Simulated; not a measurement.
Consider AsP (honeycomb bilayer).

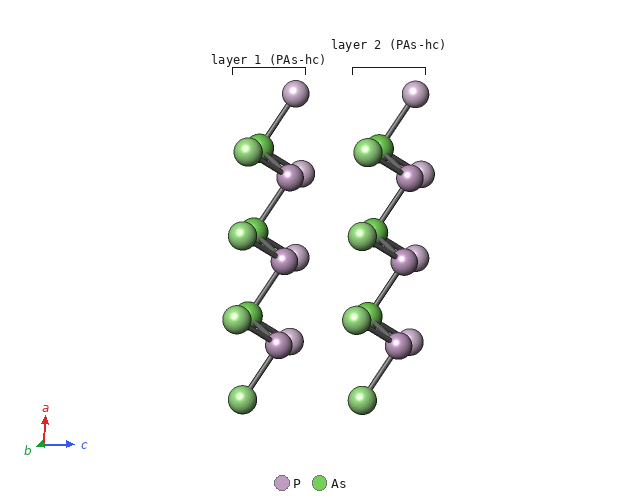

The structure (phosphorus pink, arsenic green). 3×1×1 cells are drawn. Some periodic images of atoms are drawn too.

The cell holds 4 atoms: 2 P and 2 As. Cell: a = 3.429 Å, b = 3.429 Å, c = 34.600 Å, α = 90.0°, β = 90.0°, γ = 120.0°. Regions: layer 1 (PAs-hc), 2 atoms (1 P and 1 As); layer 2 (PAs-hc), 2 atoms (1 P and 1 As). Vacuum lies along c.

```xyz
4
Lattice="3.4289 0.0000 0.0000 -1.7144 2.9695 0.0000 0.0000 0.0000 34.6000" Properties=species:S:1:pos:R:3
P     0.0000    1.9797   15.7770
As    1.7144    0.9898   14.4546
P     0.0000    1.9797   20.1454
As    1.7144    0.9898   18.8233
```

The structure was relaxed with PBE-D3(BJ). At the settings of the band run the largest force is still 0.11 eV/Å. The runs that relaxed it are not among those shown. PAW set soft_2, made with PBE.

Gaps computed with an electronic-structure code without a self-energy: PBE 0.77 eV, PBE+SOC 0.74 eV and HSE06 1.37 eV.

Question: What gap should G0W0 on PBE give (6×6×1 mesh, 519 empty bands, screening to 75 eV, default PAW files)?

About 1.60 eV: on its mesh the run moves the gap from 0.83 eV by +0.78 eV. A band edge moves to another state on the way. Among the scalar-relativistic levels given, HSE06 is nearest (−0.23 eV). Bands and cutoff are finite, so the gap is not at the basis limit. The miss can reach some tenths of an eV and take either sign; the mesh is an error of its own. The mesh in the plane is coarse for a sheet; gap and any exciton binding can still move on denser ones. The many-body steps are scalar-relativistic: spin-orbit coupling is not in them.

Wall times in the study that this comes from, which may hold more runs than are used here (AsP, 4 atoms, k-mesh 6×6×1, cutoff 420 eV), all on 4 threads of Arm Neoverse V2, shared host:

| run | level | empty bands | screening cutoff | frequencies | wall time |
| --- | --- | --- | --- | --- | --- |
| SCF and bands | PBE | – | – | – | 3.8 s |
| G0W0 | PBE | 519 | 75 eV | contour deformation | 5.5 min |
| SCF and bands | HSE06 | – | – | – | 94 s |
| SCF and bands | PBE, spin-orbit | – | – | – | 15 s |

[Paths, hosts, dates, memory and timing lines, banners, echoed tables and standing remarks are left out of the program output.]

[Logs are printed without paths, hosts, clocks, repeated set-up lines and the standing remarks that a program may print on its own settings, such as how far it seeks lower states.]

[Runs of the session that timed out or met a known fault of the program may be left out.]

[Cells called generated may have been cut or substituted from an entry of the Crystallography Open Database or the Materials Project.]

[Hosts, paths, dates, database ids (printed as entryN), source tags and the programs' standing remarks are cut or masked in the printed files.]
